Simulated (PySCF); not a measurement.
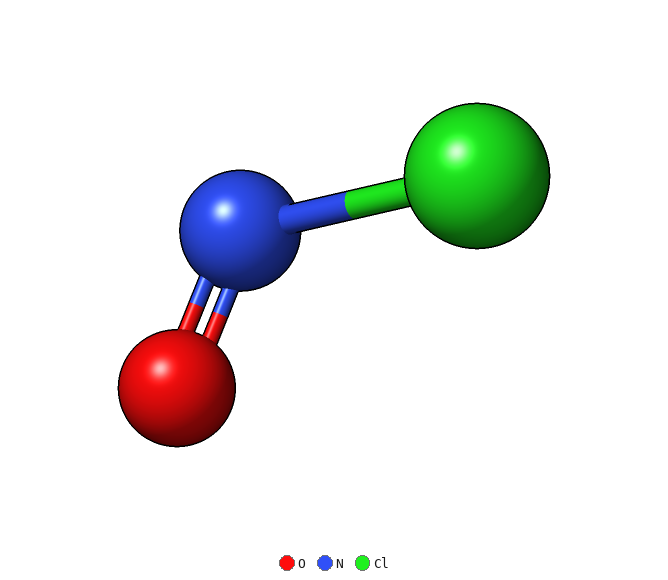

The computed structure is the end point of a PBE0-D3(BJ)/def2-SVP optimisation. No frequency run is at hand to confirm it as a minimum.

Draw it as a skeletal formula.

SMILES: O=NCl

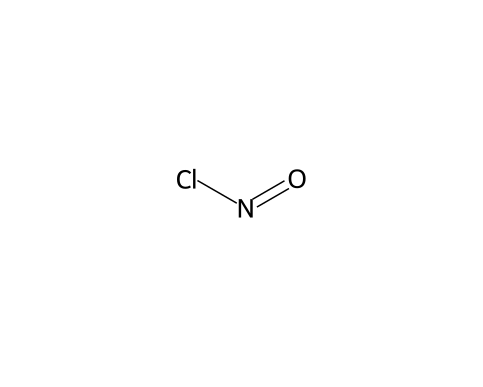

Cost: the PBE0-D3(BJ)/def2-SVP geometry optimisation behind this (3 atoms in its input) took 2.2 s (wall time) on one thread of Arm Neoverse V2, with a peak memory of 0.26 GiB. The host was shared, so the time is rough.
